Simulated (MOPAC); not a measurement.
Geometry relaxation, with input and output: COS

The run: geometry relaxation of COS, SMILES O=C=S. Method and program: PM7, closed shell, dispersion built in (MOPAC 23.2.5).

The atoms were displaced at random from an optimised geometry.

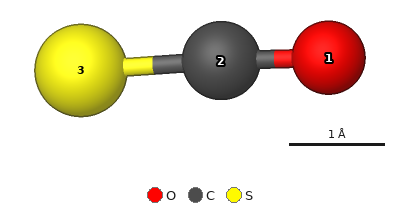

**Figure 1.** The input geometry (ball-and-stick view, seen at a tilt; atoms are numbered from 1 in the order of the input).

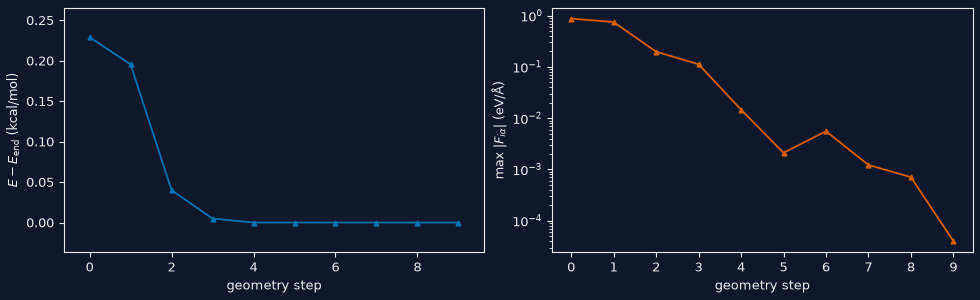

**Figure 2.** Progress of the relaxation, step by step (steps are counted from 0).

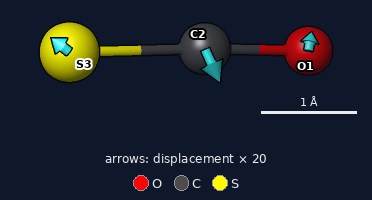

**Figure 3.** The starting structure with the displacements as teal arrows, magnified 20 times (ball-and-stick view, seen at a tilt). The two geometries are laid on each other by the best rigid fit. The largest move after the best rigid fit is that of C2, 0.021 Å. Largest moves by element: C 0.021 Å, S 0.013 Å, O 0.011 Å. Among the contacts that change: C2–S3 1.525 → 1.543 Å, O1–C2 1.166 → 1.161 Å. Among the angles that change: O1–C2–S3 177.5° → 180.0°. The energy falls by 0.23 kcal/mol in 9 geometry steps. Largest force component: 0.87 eV/Å at the start, under 0.0001 eV/Å at the end. (Atoms are counted from 1 in the order of the input.)

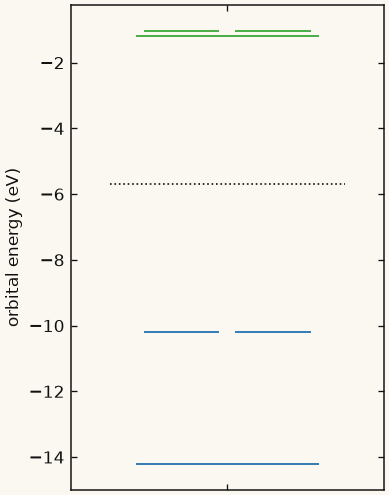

**Figure 4.** Orbital energies near the frontier; the dotted line parts filled from empty levels, and levels within 0.02 eV of each other stand side by side. Highest filled −10.19 eV, lowest empty −1.17 eV, 9.02 eV apart.

The input and output of the run follow.

Input file (job.mop):
```
PM7 BONDS DISP EF GNORM=0.01 CYCLES=300 PRECISE AUX(PRECISION=6) THREADS=1
optimise of COS

O      0.938161     0.696974     0.580174
C      0.087010     0.080003     0.074776
S     -0.987268    -0.732953    -0.639747
```

Run as:
```bash
mopac job.mop
```

Log:
```
MOPAC v23.2.5
PM7 CALCULATION RESULTS

 *  PM7        - The PM7 Hamiltonian to be used
 *  PRECISE    - TIGHTER CRITERIA TO BE USED
 *  EF         - USE EF ROUTINE FOR MINIMUM SEARCH
 *  THREADS=1  - MULTI-THREADING NOT USED
 *  CYCLES=    - DO A MAXIMUM OF 300 STEPS
 *  GNORM      - EXIT WHEN GRADIENT NORM DROPS BELOW 0.010
 *  AUX        - OUTPUT AUXILIARY INFORMATION
 *  DISP       - PRINT DISPERSION AND HYDROGEN BOND ENERGIES
 *  BONDS      - FINAL BOND-ORDER MATRIX TO BE PRINTED
PM7 BONDS DISP EF GNORM=0.01 CYCLES=300 PRECISE AUX(PRECISION=6) THREADS=1
 optimise of COS

   ATOM   CHEMICAL          X               Y               Z
  NUMBER   SYMBOL      (ANGSTROMS)     (ANGSTROMS)     (ANGSTROMS)

     1       O          0.93816100  *   0.69697400  *   0.58017400  *
     2       C          0.08701000  *   0.08000300  *   0.07477600  *
     3       S         -0.98726800  *  -0.73295300  *  -0.63974700  *

          CARTESIAN COORDINATES

    NO.       ATOM           X           Y           Z

     1         O          0.9382      0.6970      0.5802
     2         C          0.0870      0.0800      0.0748
     3         S         -0.9873     -0.7330     -0.6397

           Empirical Formula: C O S  =     3 atoms

      MOLECULAR POINT GROUP   :   C2v

      RHF CALCULATION, NO. OF DOUBLY OCCUPIED LEVELS = 8

          Geometry optimization using EF

          DIAGONAL MATRIX USED AS START HESSIAN

 CYCLE:     1 TIME:   0.008 TIME LEFT:  2.00D  GRAD.:    30.944 HEAT: -24.39572
 CYCLE:     2 TIME:   0.000 TIME LEFT:  2.00D  GRAD.:    35.293 HEAT: -24.42937
 CYCLE:     3 TIME:   0.000 TIME LEFT:  2.00D  GRAD.:     7.552 HEAT: -24.58487
 CYCLE:     4 TIME:   0.008 TIME LEFT:  2.00D  GRAD.:     3.707 HEAT: -24.61988
 CYCLE:     5 TIME:   0.000 TIME LEFT:  2.00D  GRAD.:     0.604 HEAT: -24.62480
 CYCLE:     6 TIME:   0.000 TIME LEFT:  2.00D  GRAD.:     0.084 HEAT: -24.62482
 CYCLE:     7 TIME:   0.000 TIME LEFT:  2.00D  GRAD.:     0.232 HEAT: -24.62483
 CYCLE:     8 TIME:   0.000 TIME LEFT:  2.00D  GRAD.:     0.043 HEAT: -24.62483
 CYCLE:     9 TIME:   0.000 TIME LEFT:  2.00D  GRAD.:     0.022 HEAT: -24.62483
 CYCLE:    10 TIME:   0.000 TIME LEFT:  2.00D  GRAD.:     0.002 HEAT: -24.62483

     GRADIENT =  0.00172 IS LESS THAN CUTOFF =  0.01000

 -------------------------------------------------------------------------------
 PM7 BONDS DISP EF GNORM=0.01 CYCLES=300 PRECISE AUX(PRECISION=6) THREADS=1
 optimise of COS

     GEOMETRY OPTIMISED USING EIGENVECTOR FOLLOWING (EF).
     SCF FIELD WAS ACHIEVED

                              PM7 CALCULATION

          FINAL HEAT OF FORMATION =        -24.62483 KCAL/MOL =    -103.03030 KJ/MOL

          TOTAL ENERGY            =     -13714.68782 KCAL/MOL = ELECTRONIC ENERGY + CORE-CORE REPULSION
          ENERGY OF ATOMS         =      13690.08661 KCAL/MOL
                              SUM =        -24.60121 KCAL/MOL
          DISPERSION ENERGY       =         -0.02362 KCAL/MOL
                              SUM =        -24.62483 KCAL/MOL = FINAL HEAT OF FORMATION

          TOTAL ENERGY            =       -594.72515 EV
          ELECTRONIC ENERGY       =      -1173.53884 EV
          CORE-CORE REPULSION     =        578.81369 EV
          COSMO AREA              =         82.10 SQUARE ANGSTROMS
          COSMO VOLUME            =         65.03 CUBIC ANGSTROMS

          GRADIENT NORM           =          0.00172          =       0.00099 PER ATOM
          IONIZATION POTENTIAL    =         10.189692 EV
          HOMO LUMO ENERGIES (EV) =        -10.190 -1.175
          NO. OF FILLED LEVELS    =          8
          MOLECULAR WEIGHT        =         60.0704         POINT GROUP:  C*v

          MOLECULAR DIMENSIONS (Angstroms)

            Atom       Atom       Distance
            S     3    O     1     2.70397
            C     2    O     1     0.00001
            O     1    S     3     0.00000

          SCF CALCULATIONS        =         13

          WALL-CLOCK TIME         =      0.023 SECONDS
          COMPUTATION TIME        =      0.022 SECONDS

   ATOM   CHEMICAL          X               Y               Z
  NUMBER   SYMBOL      (ANGSTROMS)     (ANGSTROMS)     (ANGSTROMS)

     1       O          0.93521411  *   0.70020372  *   0.59043132  *
     2       C          0.10594825  *   0.08322317  *   0.06250839  *
     3       S         -0.99677794  *  -0.73720557  *  -0.63948434  *

                             CARTESIAN COORDINATES

   1    O        0.935214111     0.700203716     0.590431317
   2    C        0.105948252     0.083223166     0.062508395
   3    S       -0.996777940    -0.737205571    -0.639484343

           Empirical Formula: C O S  =     3 atoms

      MOLECULAR POINT GROUP   :   C*v

                  EIGENVALUES
 -33.71159 -28.72996 -19.20861 -16.19855 -16.19855 -14.20101 -10.18969 -10.18969
  -1.17467  -1.03045  -1.03045   0.03428   0.03428   0.56814   0.56814   1.26977
   3.93097

              NET ATOMIC CHARGES AND DIPOLE CONTRIBUTIONS

  ATOM NO.   TYPE          CHARGE      No. of ELECS.   s-Pop       p-Pop       d-Pop
    1          O          -0.253923        6.2539     1.86477     4.38915
    2          C           0.433608        3.5664     1.20382     2.36257
    3          S          -0.179684        6.1797     1.93928     4.11673     0.12368
 DIPOLE           X         Y         Z       TOTAL
 POINT-CHG.    -0.060    -0.044    -0.038     0.084
 HYBRID         0.012     0.009     0.008     0.017
 SUM           -0.048    -0.036    -0.031     0.067

          ATOMIC ORBITAL ELECTRON POPULATIONS

     Atom    s        px        py        pz      x^2-y^2     xz        z^2       yz        xy
    1  O   1.86477   1.40423   1.47989   1.50502
    2  C   1.20382   0.80971   0.78117   0.77169
    3  S   1.93928   1.22366   1.41479   1.47827   0.02389   0.02945   0.01653   0.01896   0.03485

          BONDING CONTRIBUTION OF EACH M.O.

  1.2243  0.9374  0.5921  1.3916  1.3916  1.1491  0.7590  0.7590 -0.3260 -0.9832
 -0.9832 -0.0000 -0.0000 -1.1674 -1.1674 -1.7532 -1.8236

            (VALENCIES)   BOND ORDERS

     1  O     (2.357)     2  C 2.036     3  S 0.321

     2  C     (3.781)     1  O 2.036     3  S 1.745

     3  S     (2.066)     2  C 1.745     1  O 0.321

 *                    *
 * JOB ENDED NORMALLY *
 *                    *

 TOTAL JOB TIME:             0.02 SECONDS

 == MOPAC DONE ==
```

Trajectory as extended XYZ (Å, eV, eV/Å), 10 frames, from step=0 to step=9:
```
3
Properties=species:S:1:pos:R:3:forces:R:3 step=0 energy=-1.05790
O     0.9382    0.6970    0.5802   -0.3543  -0.2007  -0.0847
C     0.0870    0.0800    0.0748    0.8741   0.5495   0.3307
S    -0.9873   -0.7330   -0.6397   -0.5197  -0.3488  -0.2460
3
Properties=species:S:1:pos:R:3:forces:R:3 step=1 energy=-1.05936
O     0.9357    0.6953    0.5790    0.7498   0.5987   0.5687
C     0.0967    0.0870    0.0805   -0.6454  -0.5621  -0.5941
S    -0.9914   -0.7360   -0.6424   -0.1044  -0.0366   0.0254
3
Properties=species:S:1:pos:R:3:forces:R:3 step=2 energy=-1.06610
O     0.9412    0.7012    0.5866   -0.1978  -0.1100  -0.0428
C     0.0993    0.0853    0.0739    0.0941   0.0052  -0.0850
S    -0.9970   -0.7392   -0.6437    0.1037   0.1048   0.1278
3
Properties=species:S:1:pos:R:3:forces:R:3 step=3 energy=-1.06762
O     0.9364    0.6999    0.5885   -0.0625  -0.0345  -0.0130
C     0.1025    0.0831    0.0658    0.1125   0.0625   0.0242
S    -0.9955   -0.7369   -0.6402   -0.0500  -0.0280  -0.0112
3
Properties=species:S:1:pos:R:3:forces:R:3 step=4 energy=-1.06783
O     0.9353    0.7002    0.5903    0.0104   0.0075   0.0061
C     0.1058    0.0833    0.0629   -0.0147  -0.0112  -0.0099
S    -0.9968   -0.7373   -0.6396    0.0043   0.0037   0.0038
3
Properties=species:S:1:pos:R:3:forces:R:3 step=5 energy=-1.06783
O     0.9353    0.7002    0.5903   -0.0013  -0.0001   0.0011
C     0.1058    0.0833    0.0628    0.0020   0.0000  -0.0021
S    -0.9967   -0.7372   -0.6396   -0.0007   0.0001   0.0010
3
Properties=species:S:1:pos:R:3:forces:R:3 step=6 energy=-1.06783
O     0.9352    0.7002    0.5904   -0.0039  -0.0030  -0.0026
C     0.1059    0.0832    0.0625    0.0056   0.0043   0.0039
S    -0.9968   -0.7372   -0.6395   -0.0016  -0.0013  -0.0012
3
Properties=species:S:1:pos:R:3:forces:R:3 step=7 energy=-1.06783
O     0.9352    0.7002    0.5904   -0.0008  -0.0005  -0.0003
C     0.1059    0.0832    0.0625    0.0012   0.0008   0.0004
S    -0.9968   -0.7372   -0.6395   -0.0004  -0.0002  -0.0001
3
Properties=species:S:1:pos:R:3:forces:R:3 step=8 energy=-1.06783
O     0.9352    0.7002    0.5904    0.0005   0.0002   0.0000
C     0.1060    0.0832    0.0625   -0.0007  -0.0003   0.0001
S    -0.9968   -0.7372   -0.6395    0.0002   0.0001  -0.0001
3
Properties=species:S:1:pos:R:3:forces:R:3 step=9 energy=-1.06783
O     0.9352    0.7002    0.5904    0.0000   0.0000   0.0000
C     0.1059    0.0832    0.0625    0.0000   0.0000   0.0000
S    -0.9968   -0.7372   -0.6395    0.0000   0.0000   0.0000
```

Results in brief:

| quantity | value |
| --- | --- |
| outcome | converged |
| total energy | −21.855746 hartree |
| dispersion energy | −0.000038 hartree |
| heat of formation | −24.62 kcal/mol |
| basis functions | 17 |
| largest force | 0.000 eV/Å |
| HOMO | −10.19 eV |
| LUMO | −1.18 eV |
| dipole moment | 0.07 D |
| hardware | 1 thread of Arm Neoverse V1, 24 GiB of memory available, shared host |
| peak memory | 0.079 GiB |

Notes:

MOPAC's energies along a path are heats of formation.
